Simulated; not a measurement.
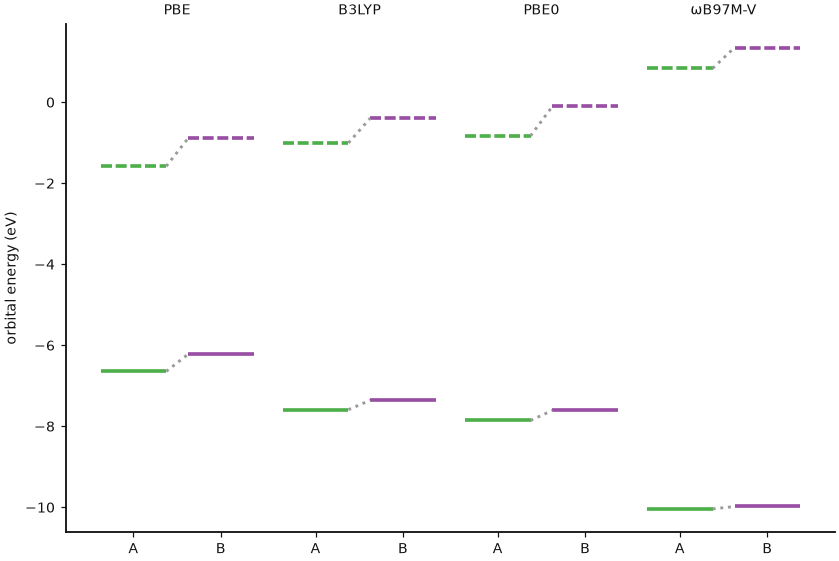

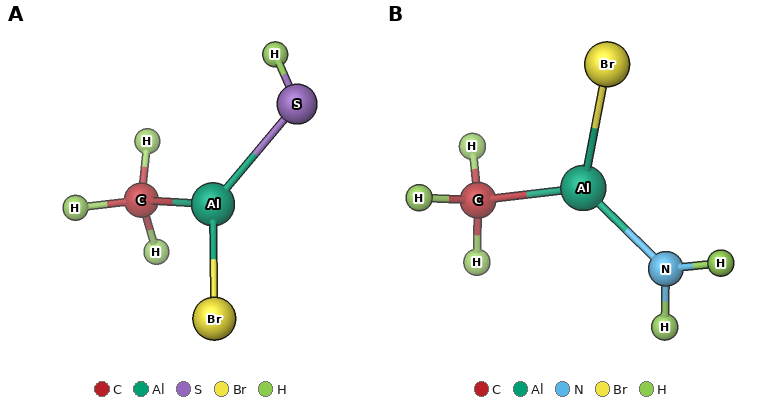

One change: A, CH₄AlBrS (SMILES [CH3][Al]([SH])[Br]), becomes B, CH₅AlBrN (SMILES [CH3][Al]([NH2])[Br]). SH on Al is replaced by NH₂. HOMO (solid) and LUMO (dashed) computed in def2-TZVPP at PBE0-D4/def2-TZVP geometries, both minima by their frequencies, gas phase. Empty levels above zero depend strongly on the basis.

> What does the change do to HOMO and LUMO?

PBE: the HOMO rises by 0.43 eV, the LUMO rises by 0.69 eV, and the separation goes from 5.06 to 5.33 eV. B3LYP: the HOMO rises by 0.23 eV, the LUMO rises by 0.61 eV, and the separation goes from 6.58 to 6.97 eV. PBE0: the HOMO rises by 0.25 eV, the LUMO rises by 0.73 eV, and the separation goes from 7.03 to 7.51 eV. ωB97M-V: the HOMO rises by 0.06 eV, the LUMO rises by 0.52 eV, and the separation goes from 10.88 to 11.33 eV.

> Do the functionals agree on the effect?

They agree on the direction for both levels; the HOMO shift lies between 0.06 and 0.43 eV and the LUMO shift between 0.52 and 0.73 eV, while the separations themselves differ by up to 6.0 eV between functionals.
